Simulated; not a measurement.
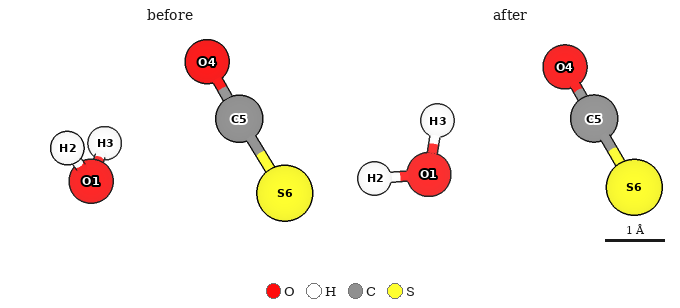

The structure of CH2O2S before (left) and after (right) a relaxation, at one scale.

A ball-and-stick model, seen from a free direction.

Method: RKS PBE0-D4/def2-TZVP.

The input:
```yaml
crystal:
  periodic: [false, false, false]
  atoms:
    - {symbol: O, position_ang: [-0.075242, -0.401480, -1.505023]}
    - {symbol: H, position_ang: [-0.629080, 0.400986, -1.526659]}
    - {symbol: H, position_ang: [0.816710, -0.018519, -1.410442]}
    - {symbol: O, position_ang: [0.466495, 1.104390, 0.980959]}
    - {symbol: C, position_ang: [0.011245, 0.110595, 1.414529]}
    - {symbol: S, position_ang: [-0.590128, -1.196072, 2.046737]}
basis:
  gaussian: {orbitals: def2-TZVP}
hamiltonian: {xc: pbe0, dispersion: d4}
relax: {f_tol: 0.005, max_steps: 200}
```

Run as
```bash
dft run in.yaml --threads 4 --pin off --events-out ev --progress --plain --max-ram 9574MiB
```

> Describe what moved and what it gained.

Over 36 accepted moves (43 points after the start) the energy falls by 6.86 kJ/mol. Largest force component: 1.8 eV/Å at the start, 0.00048 eV/Å at the end. The line search rejected the trial steps at points 2, 9, 11, 18, 20, 30, 39 of the run, counted from 0. The forces were under the threshold at step 37 (counted from 0), but the run went on from there. H2 moves most after the best rigid fit: 0.89 Å. Largest moves by element: H 0.89 Å, O 0.40 Å, S 0.30 Å, C 0.26 Å. Near-neighbour distances that change, for instance: O4–C5 1.176 → 1.155 Å, C5–S6 1.571 → 1.554 Å, O1–H2 0.975 → 0.959 Å. Among the angles between lasting bonds that change: H2–O1–H3 101.4° → 105.4°. Cost: 38 s on 4 threads of Arm Neoverse V2, on a shared host.

Limits of the set-up: the start holds two separate molecules, 2.7 Å apart at their closest, whose relative position is a soft coordinate.
